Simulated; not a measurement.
## Run report: Y, single-point calculation

The run: single-point calculation of Y (P6₃/mmc, 8 atoms in the cell). Method and program: DFT, PBEsol, plane waves, PAW, no spin polarisation.

The structure was built on a prototype by a generator; it need not be a known phase. Figures and captions count atoms from 1; the log counts them from 0 in places.

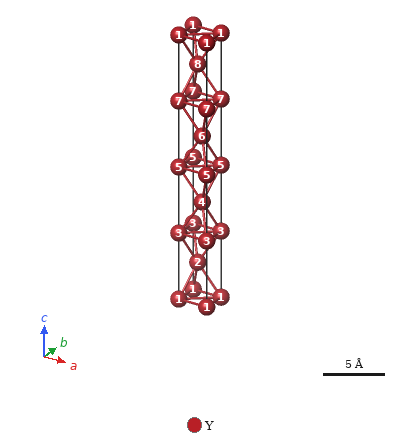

Fig. 1: The structure (ball-and-stick view of the cell of the calculation, seen slightly off an axis; atoms are numbered from 1 in the order of the input). Near neighbours in the crystal (not all of them lie inside the picture): Y has 12 Y at 3.49 to 3.56 Å.

**The input**
```yaml
crystal:
  lattice:
    - [3.5640919121, 0.0, 0.0]
    - [-1.7820459561, 3.0865941373, 0.0]
    - [0.0, 0.0, 22.5682618792]
  atoms:
    - { symbol: "Y", position: [0.0, 0.0, 0.0] }
    - { symbol: "Y", position: [0.3333333333, 0.6666666667, 0.1247068906] }
    - { symbol: "Y", position: [0.0, 0.0, 0.25] }
    - { symbol: "Y", position: [0.6666666667, 0.3333333333, 0.3752931094] }
    - { symbol: "Y", position: [0.0, 0.0, 0.5] }
    - { symbol: "Y", position: [0.6666666667, 0.3333333333, 0.6247068906] }
    - { symbol: "Y", position: [0.0, 0.0, 0.75] }
    - { symbol: "Y", position: [0.3333333333, 0.6666666667, 0.8752931094] }
basis:
  ecutwfc: 420
kpoints:
  mp_grid: { grid: [24, 24, 4] }
hamiltonian:
  xc: pbesol
scf:
  occupations: { method: tetrahedron }
output:
  forces: true
  eigenvalues: true
  stress: true
```

Launch command:
```bash
dft run input.yaml --threads 1 --pin off --max-ram 2560MiB --backend cpu --events-out ev --progress --plain --runs-dir out
```

**Log**
```
Warning: output.forces, output.stress, relax.cell or npt_langevin: where a Kohn–Sham band that disperses or a degenerate level is filled in part under the method tetrahedron, the forces or the stress that this run publishes need not agree with its energy (scf.occupations.method in the input reference, under Limitations); prefer a smearing scheme for the forces or the stress
Engine: dft, aarch64-unknown-linux-gnu
Pseudopotentials: kind: paw
Pseudopotential: Y, paw, valence charge 11, recommended cutoff 420 eV (normal), Y.paw
Functional definition: PBEsol
  exchange = pbesol_x
  correlation = pbesol_c
Crystal: 8 atoms, lattice volume = 248.271 Å³
Basis set: ecut = 420 eV, 4773 PW (Γ), exchange–correlation on 48×48×320 points (8 copies of the dense FFT grid, shifted against one another)
Bands: 53, of which v1, the nominal top of the filled ones, is band 44 counted from 1 (43 counted from 0)
Symmetry: 24 space group operations
Space group: P63/mmc (ITA 194), of the structure as read, at distance tolerance 6.3e-5 Å
k-points: 183 of 2304
Non-local potential: Y, projectors of the file, l = 0: 3, l = 1: 2, l = 2: 2, l = 3: 1
PAW form: soft (Blöchl's): semilocal exchange-correlation on the pseudo side does not see the compensation charge
PAW frozen core: Y, regenerated for the run's functional, and the local potential with it (the file was generated under x = pbe(κ = 0.804, μ = 0.2195149727645171), c = pbe(β = 0.06672455060314922))
PAW one-centre angular grid: Y, 590 points (default); XC on 64 Gauss nodes
Initial density: superposition of atomic densities (neutral atoms: chi_scale 0, normalization atom), corrected by the library's trained network
Initial wavefunctions: pseudopotential atomic-orbital guess
Functional: x = pbesol(κ = 0.804, μ = 0.12345679012345678), c = pbesol(β = 0.046)
SCF iter   1: F=—  HF=-30360.575670 eV  |F-HF|=—  |Δ(HF+E_count)|=         —  Δρ=2.26e-3  dr2=2.29e-2  ethr=1.77e-3  ⟨swp⟩=7.2  Hψ=40580  notcnv=0  defer=4
preconditioner: auto → Kerker (q_TF=auto, 2.295 Å⁻¹)  [metal: no gap  n_scr=58 (ndim 8)  ℏωp=11.5 eV  f_vac=0.000]
SCF iter   2: F=—  HF=-30360.573375 eV  |F-HF|=—  |Δ(HF+E_count)|=   2.29e-3  Δρ=1.28e-3  dr2=3.88e-3  ethr=2.60e-5  ⟨swp⟩=2.1  Hψ=12662  notcnv=0  defer=422
SCF iter   3: F=—  HF=-30360.573164 eV  |F-HF|=—  |Δ(HF+E_count)|=   2.11e-4  Δρ=2.55e-4  dr2=7.69e-4  ethr=4.41e-6  ⟨swp⟩=2.1  Hψ=11335  notcnv=0  defer=616
SCF iter   4: F=—  HF=-30360.573132 eV  |F-HF|=—  |Δ(HF+E_count)|=   3.19e-5  Δρ=6.80e-5  dr2=1.02e-5  ethr=8.74e-7  ⟨swp⟩=1.4  Hψ=9294  notcnv=0  defer=615
SCF iter   5: F=—  HF=-30360.573205 eV  |F-HF|=—  |Δ(HF+E_count)|=   7.33e-5  Δρ=1.43e-5  dr2=4.45e-6  ethr=1.16e-8  ⟨swp⟩=2.7  Hψ=12608  notcnv=0  defer=617
SCF iter   6: F=—  HF=-30360.573205 eV  |F-HF|=—  |Δ(HF+E_count)|=   2.28e-7  Δρ=4.08e-6  dr2=1.34e-7  ethr=5.06e-9  ⟨swp⟩=1.4  Hψ=9366  notcnv=0  defer=615
SCF iter   7: F=-30360.573205 eV  HF=-30360.573205 eV  |F-HF|=5.84e-9  |Δ(HF+E_count)|=   2.11e-8  Δρ=1.22e-6  dr2=8.94e-9  ethr=1.14e-10  ⟨swp⟩=7.2  Hψ=32094  notcnv=0
SCF 1 converged in 7 iterations: F = -30360.573205 eV  dr2 = 8.94e-9
  greatest PAW one-centre occupation: 0.993 electrons in one spin orbital (limit 2), on the Y atom at site 7 (counted from 0), in its partial waves of l = 0
SCF converged after 7 iterations
Stability not checked: this state was not tested for a lower state beside it, because cold or Methfessel-Paxton smearing, or corrected tetrahedra, fill the levels in a way that the test cannot read (fill_not_monotonic; see scf.lower_state_search)
Free energy (F): -30360.573205 eV
Harris-Foulkes:  -30360.573205 eV  (|F-HF|=5.84e-9)
Internal energy: -30360.573043 eV  (E = F + TS)
E sigma→0 (E₀):  -30360.573205 eV
Entropy (-TS):   -0.000162 eV (-0.020 meV/atom)
Fermi energy:    9.895768 eV
--- Per-component energies (eV) ---
  E_band       = -913.989178
  E_kinetic    = 2442.108682
  E_local      = -4758.750979  (includes V_loc(G=0)·N_el)
  E_nonlocal   = 415.458330
  E_hartree    = 1504.620755
  E_xc         = -1372.745655
  E_vxc        = -1584.121151  (∫ρ·V_xc dr)
  E_paw        = -22188.032928  (= ΣΔE_a)
  E_vpaw       = -437.925286  (= ΣTr[D̂ρ^β])
  E_aug_tail   = 0.000017  (compensation charges beyond the density's cutoff)
  E_ewald      = -6404.421448
  E_core_change = 1.190182  (= ΣΔE_core)
  E_smearing   = -0.000162  (= −TS)
  E_closure    = -0.000000  (closes the sum)
  Σ components = -30360.573205   (vs F -30360.573205, Δ=0.00e0)
--- Forces (eV/Å), atoms counted from 1 ---
  atom   1  Y     -0.00000000    -0.00000000     0.00000000
  atom   2  Y      0.00000000     0.00000000     0.00179691
  atom   3  Y      0.00000000     0.00000000     0.00000000
  atom   4  Y      0.00000000    -0.00000000    -0.00179691
  atom   5  Y      0.00000000     0.00000000     0.00000000
  atom   6  Y      0.00000000    -0.00000000     0.00179691
  atom   7  Y      0.00000000    -0.00000000     0.00000000
  atom   8  Y     -0.00000000     0.00000000    -0.00179691
  max |Σ_I F_I| component: 3.01e-17 eV/Å
--- Stress (GPa, compression-positive) ---
        0.010356      -0.000000       0.000000
       -0.000000       0.010356       0.000000
        0.000000       0.000000      -0.066072
  P = ⅓ Tr σ = -0.0151 GPa (-0.151 kbar)
--- Band table (eV; the first three rows and the last of 183) ---
  k-point 0: bands = ["-32.5432", "-32.5360", "-32.5204", "-32.4959", "-32.4937", "-32.4694", "-32.4524", "-32.4453", "-12.9266", "-12.8302", "-12.8245", "-12.5851", "-12.5753", "-12.3462", "-12.3462", "-12.3389", "-12.3389", "-12.3293", "-12.3190", "-12.3190", "-12.3127", "-12.2950", "-12.2950", "-12.2869", "-12.2869", "-12.2622", "-12.2622", "-12.2441", "-12.2441", "-12.2360", "-12.2360", "-12.2096", "5.1257", "5.5340", "5.5551", "6.5976", "6.6125", "7.6182", "7.6336", "7.9198", "10.5701", "10.6267", "10.7729", "10.8111", "10.8933", "11.5008", "11.5008", "11.5256", "11.5363", "11.5363", "11.6250", "11.6250", "11.6590"]
  k-point 1: bands = ["-32.5425", "-32.5376", "-32.5175", "-32.5033", "-32.4863", "-32.4721", "-32.4508", "-32.4460", "-12.9202", "-12.8698", "-12.7753", "-12.6497", "-12.5099", "-12.3782", "-12.3455", "-12.3455", "-12.3405", "-12.3405", "-12.3161", "-12.3161", "-12.3011", "-12.3011", "-12.2807", "-12.2807", "-12.2734", "-12.2653", "-12.2653", "-12.2423", "-12.2423", "-12.2369", "-12.2369", "-12.2169", "5.1528", "5.3649", "5.7666", "6.3069", "6.9031", "7.4295", "7.7670", "7.9048", "10.5565", "10.6627", "10.6853", "10.8564", "10.9638", "11.3423", "11.5123", "11.5123", "11.5480", "11.5480", "11.5941", "11.6308", "11.6308"]
  k-point 2: bands = ["-32.5404", "-32.5404", "-32.5112", "-32.5112", "-32.4785", "-32.4785", "-32.4481", "-32.4481", "-12.9010", "-12.9010", "-12.7154", "-12.7154", "-12.4417", "-12.4417", "-12.3433", "-12.3433", "-12.3433", "-12.3433", "-12.3094", "-12.3094", "-12.3094", "-12.3094", "-12.2723", "-12.2723", "-12.2723", "-12.2723", "-12.2392", "-12.2392", "-12.2392", "-12.2392", "-12.2386", "-12.2386", "5.2333", "5.2333", "6.0236", "6.0236", "7.1839", "7.1839", "7.8567", "7.8567", "10.5820", "10.5820", "10.7799", "10.7799", "11.1483", "11.1483", "11.5445", "11.5445", "11.5445", "11.5845", "11.5845", "11.5845", "11.5845"]
  k-point 182: bands = ["-32.4580", "-32.4580", "-32.4400", "-32.4400", "-32.4399", "-32.4399", "-32.4255", "-32.4255", "-12.7601", "-12.7601", "-12.7580", "-12.7580", "-12.7324", "-12.7324", "-12.6614", "-12.6614", "-12.6604", "-12.6604", "-12.6561", "-12.6561", "-12.5721", "-12.5721", "-12.5197", "-12.5197", "-12.4514", "-12.4514", "-12.4379", "-12.4379", "-12.3599", "-12.3599", "-12.3422", "-12.3422", "9.1508", "9.1508", "9.2869", "9.2869", "9.2961", "9.2961", "9.3379", "9.3379", "9.3854", "9.3854", "9.4260", "9.4260", "9.4797", "9.4797", "9.4983", "9.4983", "10.4617", "10.4617", "10.4701", "10.4701", "10.7696"]
```

**Key numbers**

| quantity | value |
| --- | --- |
| outcome | converged |
| space group (tolerance 0.01 Å) | P6₃/mmc (194) |
| electrons treated | 88 |
| free energy | −30360.5732 eV |
| Fermi energy | 9.896 eV |
| gap on the k-point mesh | none (metallic) |
| pressure | −0.02 GPa |
| largest force (length of the vector) | 0.002 eV/Å |
| hardware | 1 thread of Arm Neoverse V2, 112 GiB of memory available, shared host |
| wall time | 85 s |
| peak memory | 1.5 GiB |

**Remarks**

Settings chosen away from the usual ones: scf.occupations.width removed; scf.occupations.method set to tetrahedron (from gaussian). Warnings of the run: forces and stress from tetrahedron occupations may miss the slope of the energy.
